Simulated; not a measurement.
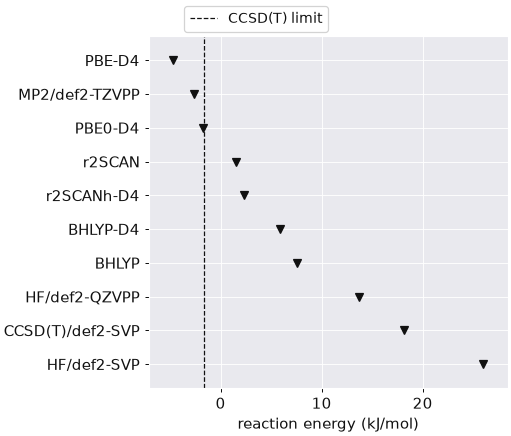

Electronic reaction energy of C₄H₁₀O₂ (COC(C)OC) + H₂S (S) → C₃H₈OS (COC(C)S) + CH₄O (CO) (SMILES in brackets) at several levels (functionals in def2-TZVPP unless a basis is named), isolated molecules at PBE0-D4 triple-zeta geometries, minima by their frequencies, no zero-point or thermal terms. The line is frozen-core CCSD(T) at the basis limit (MP2 extrapolated from triple and quadruple zeta, plus CCSD(T) less MP2 in a smaller set). No dispersion term is added to r2SCAN and BHLYP. The distance of MP2/def2-TZVPP, CCSD(T)/def2-SVP and HF/def2-SVP to the limit includes basis error. The limit lies 6.4 kJ/mol from CCSD(T)/def2-TZVPP, so the line itself is uncertain by a part of that.

**What do zero-point energy and temperature add?**

Zero-point change 7.9 kJ/mol; at 298.15 K and 1 bar the CCSD(T) limit plus thermal terms gives an enthalpy of reaction of 4.9 and a free energy of 1.8 kJ/mol (harmonic PBE0-D4 modes, ideal gas).

**Give the values.**

```tsv
level	kJ/mol	less CCSD(T) limit
PBE-D4	−4.7	−3.1
MP2/def2-TZVPP	−2.6	−1.0
PBE0-D4	−1.7	−0.1
r2SCAN	1.5	3.1
r2SCANh-D4	2.3	3.9
BHLYP-D4	5.9	7.5
BHLYP	7.5	9.1
HF/def2-QZVPP	13.7	15.3
CCSD(T)/def2-SVP	18.1	19.7
HF/def2-SVP	26.0	27.6
CCSD(T) limit	−1.6	0.0
```

Caveats: one conformer of each flexible molecule.
